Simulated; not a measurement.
# C2H4BF2 (charge +1): what the fields show

```xyz
9

C    -0.1455    1.9164    0.7776
C     1.0717    1.3098    0.5526
B     0.3925   -0.1561    1.3216
F     0.6174   -0.2741    2.5844
F    -0.1275   -1.0143    0.5141
H    -0.3562    2.4377    1.7127
H    -0.9575    1.8471    0.0521
H     1.3054    0.9439   -0.4502
H     1.9091    1.5374    1.2168
```

Geometry: B3LYP/6-31G*.

Level of theory: isolated molecule in a Gaussian basis; Kohn-Sham density functional theory, functional PBE0.

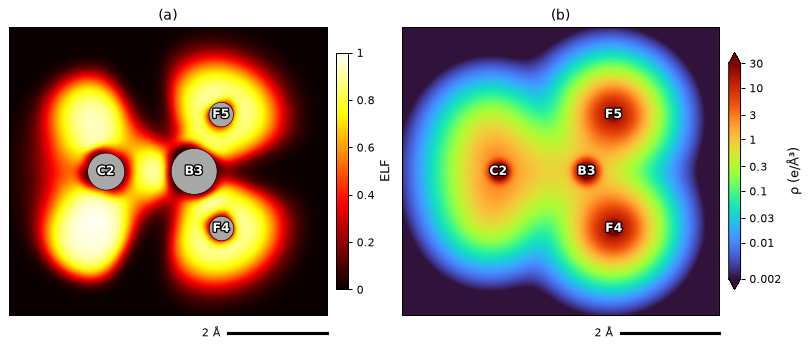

Figure 1. (a) ELF; (b) total electron density on the plane of atoms C2, B3 and F4. Grey discs cover the atomic cores in the ELF map.

Read the bonding off the picture.

Answer. The plane passes through C, B and F nuclei. B–F (1.29 Å): ρ at the midpoint is about 2.4 e/Å³; the ELF peaks at about 0.85 between the atoms (a shared but strongly polarised pair). C–B (1.79 Å): the density is about 0.81 e/Å³ at the midpoint; the ELF peaks at about 0.90 between the atoms, as expected for a shared electron pair. The ELF also peaks beside F4 and F5, away from the bonds: lone-pair regions.

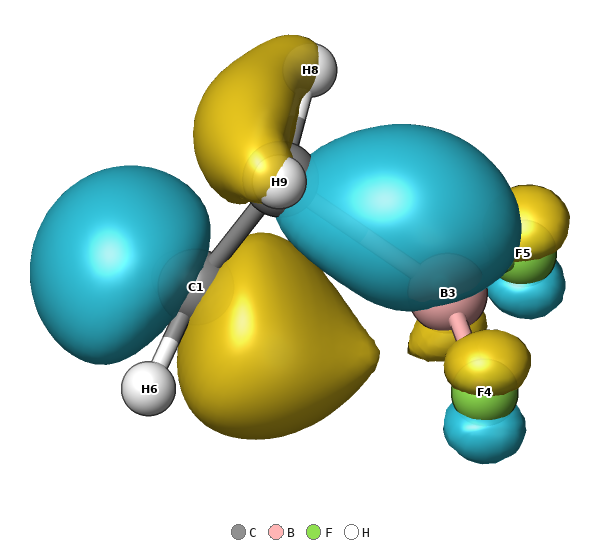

Figure 2. One frontier orbital at ±0.15 Å⁻³ᐟ² (yellow and cyan are the two phases), seen at a tilt.

Which orbital is it: HOMO or LUMO?

Answer. The LUMO, at −9.58 eV. Its weight (Hirshfeld) is mainly on C1 (40 %), C2 (15 %) and B3 (15 %).

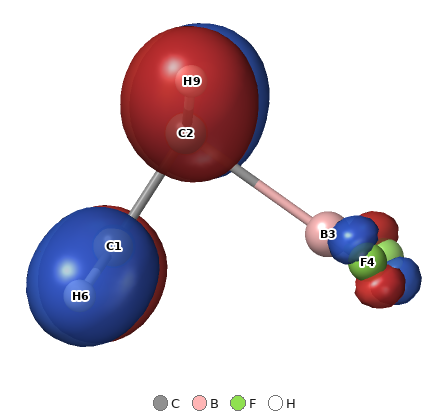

Figure 3. The HOMO−1 at ±0.2 Å⁻³ᐟ² (blue and red are the two phases), seen across its widest extent.

Where does this orbital lie, and at what energy?

Answer. Its weight (Hirshfeld) is mainly on C2 (25 %), C1 (20 %), H8 (10 %), H9 (10 %), H7 (10 %) and H6 (10 %). Its energy is −17.39 eV.

The run behind this (9 atoms in its input) took 26 s (wall time) on one thread of AMD EPYC (Zen 3). Launch command: `dft run input.yaml --threads 1 --pin off --max-ram 2610MiB --events-out events.jsonl --progress --plain --runs-dir runs`. The host was shared, and the program was a development build.
